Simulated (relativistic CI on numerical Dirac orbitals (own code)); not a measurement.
## Relativistic CI calculation, with input and output: Lr³⁴⁺

System: Lr³⁴⁺.
Method: Dirac-Coulomb-Breit CI, KLI orbitals optimised for each configuration, model QED (radiative potential, 1s self-energy scaled to tabulated hydrogen-like ionisation energies) (relativistic CI on numerical Dirac orbitals, in-house).

The input:
```
atom Lr  Z=103  charge=34  electrons=69
nucleus A=266  rms_radius_fm=5.9465
hamiltonian dirac-coulomb  breit=on  qed=on  c_scale=1
orbitals kli  potential=per-configuration
slater_scale 1
correlation none
mixing on
configurations
  [Xe] 4f14 5d
  [Xe] 4f14 6s
  [Xe] 4f14 5f
  [Kr] 4d10 4f14 5s2 5p5 5d2
  [Xe] 4f14 6p
  [Xe] 4f13 6s2
  [Kr] 4d10 4f14 5s 5p6 5d2
end
```

Hardware: 1 thread of Intel Xeon (Granite Rapids), 64 GiB of memory available, shared host.

The run was one of a batch that the task file lists, launched with:
```bash
python <driver script> task.json out
```

The program writes its results to a structured record and prints no log; tables and figures of this report are taken from that record.

The lowest 20 levels:

| Configuration | Level | E (eV) | LS purity (%) | Landé g | Lifetime (s; – stable or not computed) |
| --- | --- | --- | --- | --- | --- |
| 5p⁶ 5d | ²D₃/₂ | 0 | 100 | 0.796 | – |
| 5p⁶ 5d | ²D₅/₂ | 24.51 | 100 | 1.197 | 1.2×10⁻⁵ |
| 5p⁵ 5d² | [(5p₃/₂)³ (5d₃/₂)²] J = 3/2 | 132.4 | 40 | 0.973 | 2.8×10⁻¹⁰ |
| 5p⁵ 5d² | ⁴D°₁/₂ | 133.1 | 83 | 0.141 | 7.1×10⁻¹¹ |
| 5p⁵ 5d² | [(5p₃/₂)³ (5d₃/₂)²] J = 5/2 | 135.2 | 35 | 1.017 | 1.2×10⁻¹⁰ |
| 5p⁵ 5d² | [(5p₃/₂)³ (5d₃/₂)²] J = 7/2 | 136.5 | 34 | 1.024 | 1.4×10⁻⁸ |
| 5p⁵ 5d² | [(5p₃/₂)³ (5d₃/₂)²] J = 3/2 | 142.3 | 31 | 1.339 | 8.9×10⁻¹⁰ |
| 5p⁵ 5d² | [(5p₃/₂)³ 5d₃/₂ 5d₅/₂] J = 5/2 | 154.7 | 47 | 1.292 | 4.1×10⁻⁹ |
| 5p⁵ 5d² | [(5p₃/₂)³ 5d₃/₂ 5d₅/₂] J = 9/2 | 157.4 | 69 | 1.176 | 1.1×10⁻⁵ |
| 5p⁵ 5d² | [(5p₃/₂)³ 5d₃/₂ 5d₅/₂] J = 7/2 | 157.7 | 40 | 1.264 | 1.1×10⁻¹⁰ |
| 5p⁵ 5d² | [(5p₃/₂)³ 5d₃/₂ 5d₅/₂] J = 3/2 | 159.1 | 44 | 1.094 | 5.6×10⁻¹¹ |
| 5p⁵ 5d² | [(5p₃/₂)³ 5d₃/₂ 5d₅/₂] J = 5/2 | 159.5 | 38 | 1.208 | 1.3×10⁻¹⁰ |
| 5p⁵ 5d² | [(5p₃/₂)³ 5d₃/₂ 5d₅/₂] J = 11/2 | 160.7 | 68 | 1.145 | 3.0×10⁻³ |
| 5p⁵ 5d² | [(5p₃/₂)³ 5d₃/₂ 5d₅/₂] J = 7/2 | 161.1 | 45 | 1.066 | 1.1×10⁻⁸ |
| 5p⁵ 5d² | [(5p₃/₂)³ 5d₃/₂ 5d₅/₂] J = 1/2 | 162.5 | 33 | 1.632 | 1.1×10⁻⁷ |
| 5p⁵ 5d² | [(5p₃/₂)³ 5d₃/₂ 5d₅/₂] J = 7/2 | 164.5 | 33 | 1.152 | 8.4×10⁻¹⁰ |
| 5p⁵ 5d² | [(5p₃/₂)³ 5d₃/₂ 5d₅/₂] J = 5/2 | 164.9 | 44 | 1.238 | 1.9×10⁻¹⁰ |
| 5p⁵ 5d² | [(5p₃/₂)³ 5d₃/₂ 5d₅/₂] J = 3/2 | 165.7 | 35 | 1.436 | 4.9×10⁻¹⁰ |
| 5p⁵ 5d² | [(5p₃/₂)³ 5d₃/₂ 5d₅/₂] J = 9/2 | 166.6 | 63 | 1.107 | 1.2×10⁻⁴ |
| 5p⁵ 5d² | ²F°₅/₂ | 172.7 | 67 | 0.870 | 2.1×10⁻¹² |

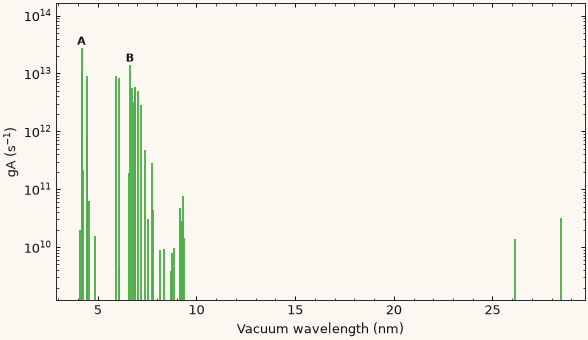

*The stronger electric dipole lines (weighted rates gA) for Lr³⁴⁺.*

A: 5p⁵ 5d² [5p₁/₂ (5d₃/₂)²] J = 3/2 → 5p⁶ 5d ²D₃/₂, 4.182 nm, gA = 2.7×10¹³ s⁻¹; B: 5p⁶ 5f ²F°₇/₂ → 5p⁶ 5d ²D₅/₂, 6.618 nm, gA = 1.4×10¹³ s⁻¹. The strongest, A, lies in the soft X-ray region.

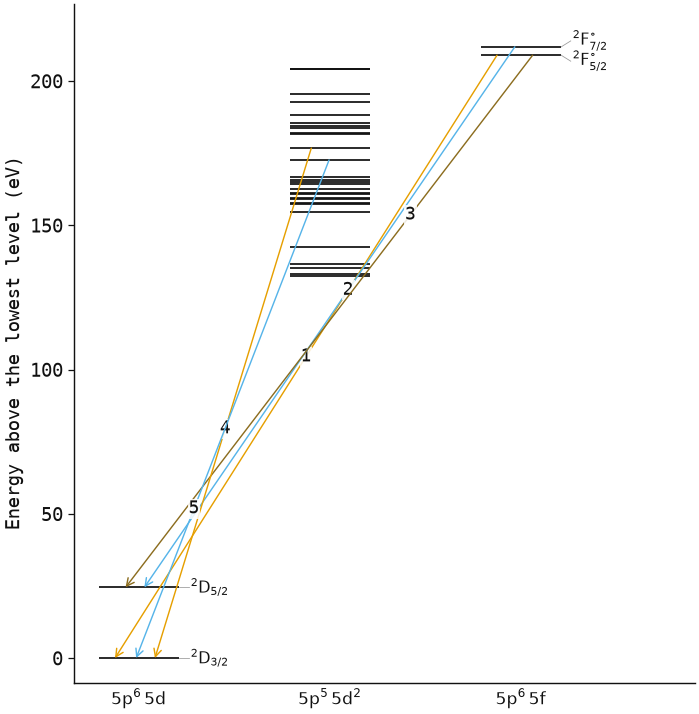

*Levels of Lr³⁴⁺ (lawrencium, Z = 103) with 5 numbered transitions. Rates are at computed energies, in the length gauge.*

| No. | Upper | Lower | Type | λ (vacuum) | A (s⁻¹) |
| --- | --- | --- | --- | --- | --- |
| 1 | 5p⁶ 5f ²F°₅/₂ | 5p⁶ 5d ²D₃/₂ | E1 | 5.934 nm | 1.5×10¹² |
| 2 | 5p⁶ 5f ²F°₇/₂ | 5p⁶ 5d ²D₅/₂ | E1 | 6.618 nm | 1.7×10¹² |
| 3 | 5p⁶ 5f ²F°₅/₂ | 5p⁶ 5d ²D₅/₂ | E1 | 6.723 nm | 9.3×10¹¹ |
| 4 | 5p⁵ 5d² [(5p₃/₂)³ 5d₃/₂ 5d₅/₂] J = 3/2 | 5p⁶ 5d ²D₃/₂ | E1 | 7.015 nm | 1.2×10¹² |
| 5 | 5p⁵ 5d² ²F°₅/₂ | 5p⁶ 5d ²D₃/₂ | E1 | 7.181 nm | 4.8×10¹¹ |

Line 2 has the largest rate; it falls in the soft X-ray region.

Key numbers:

- outcome: converged
- lowest level: 5p⁶ 5d ²D₃/₂
- first excited level: 5p⁶ 5d ²D₅/₂, 197,705 cm⁻¹
- levels computed: 70
- SCF iterations: 56
- wall time: 0.51 s

Notes:

Caveats: only lines among the lowest 40 of 70 levels are drawn, so those from 5p⁶ 6p are incomplete.
